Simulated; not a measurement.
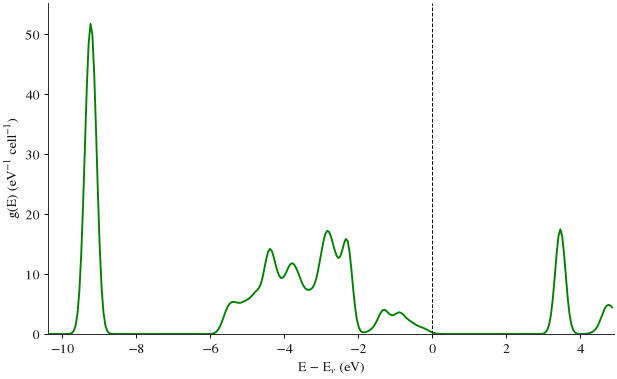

Density of states. Energies are counted from the top of the valence band. The curve is built from the levels of the k mesh with Gaussians 0.3 eV wide, which also blur the band edges.

System: TiTl2F6, space group P-31m, 9 atoms in the cell, CaAs2O6-162 type type; a = 6.20 Å, b = 6.20 Å, c = 4.86 Å, α = 90.00°, β = 90.00°, γ = 120.00°.

Method: DFT, r2SCAN+rVV10, plane waves, PAW, no spin polarisation, 6×6×6 k mesh, 500 eV cutoff, Fermi-Dirac smearing of 0.03 eV.

> Is there a gap at the Fermi level, and how wide?

There is a gap; over the k points computed it is 3.29 eV.

> How wide is the upper valence band?

The upper group of valence states starts about 5.7 eV under the valence-band top, with a gap beneath it; it holds about 40 electrons a cell.

Spin-orbit coupling is left out, which matters for Tl.

The r2SCAN+rVV10 single point behind this (9 atoms in its input) needed 12 s (wall time) on 4 threads of Arm Neoverse V2, with a peak memory of 1.1 GiB. The host was shared, so the time is rough. The program was a development build.
